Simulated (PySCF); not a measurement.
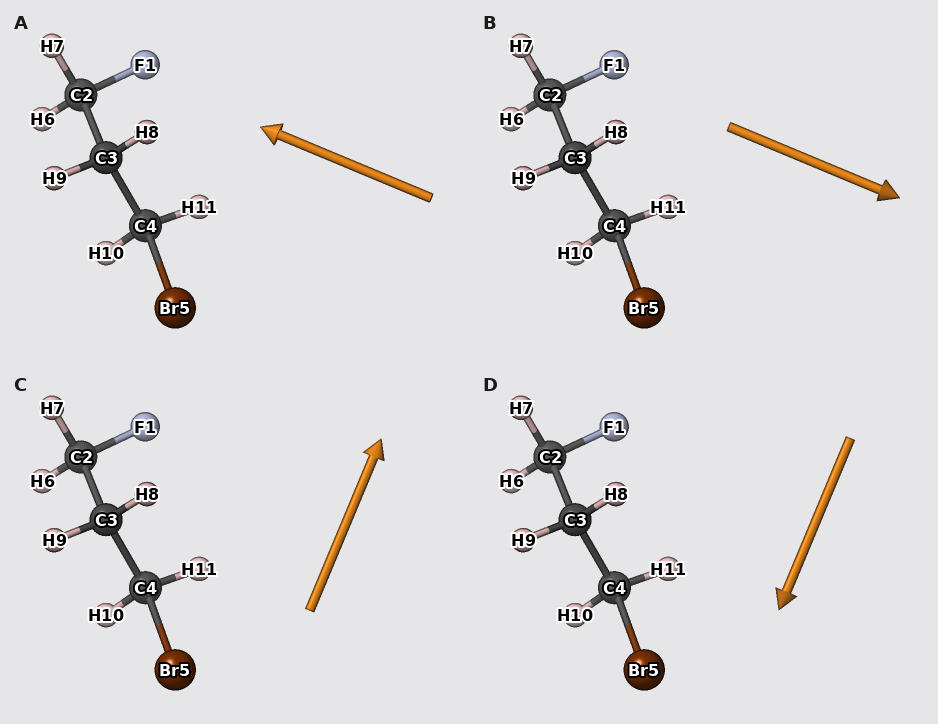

The same molecule four times, each with an arrow. The computed structure is the end point of a GFN2-xTB optimisation. No frequency run is at hand to confirm it as a minimum. Method: CAM-B3LYP/def2-SVPD, gas phase (PySCF 2.14.0).

> Which arrow points along the dipole moment, from the negative to the positive end?

A. The dipole moment is 2.12 D; it points from the side of Br5 to the side of H7 (the outermost atoms at the two ends).

The geometry is semi-empirical. Around Br such bond lengths and angles can be off by a tenth of an ångström or more and by several degrees, and values that hang on the shape move with them.

The TDDFT CAM-B3LYP/def2-SVPD run behind this (11 atoms in its input) took 30 s of wall time on one thread (processor not recorded).
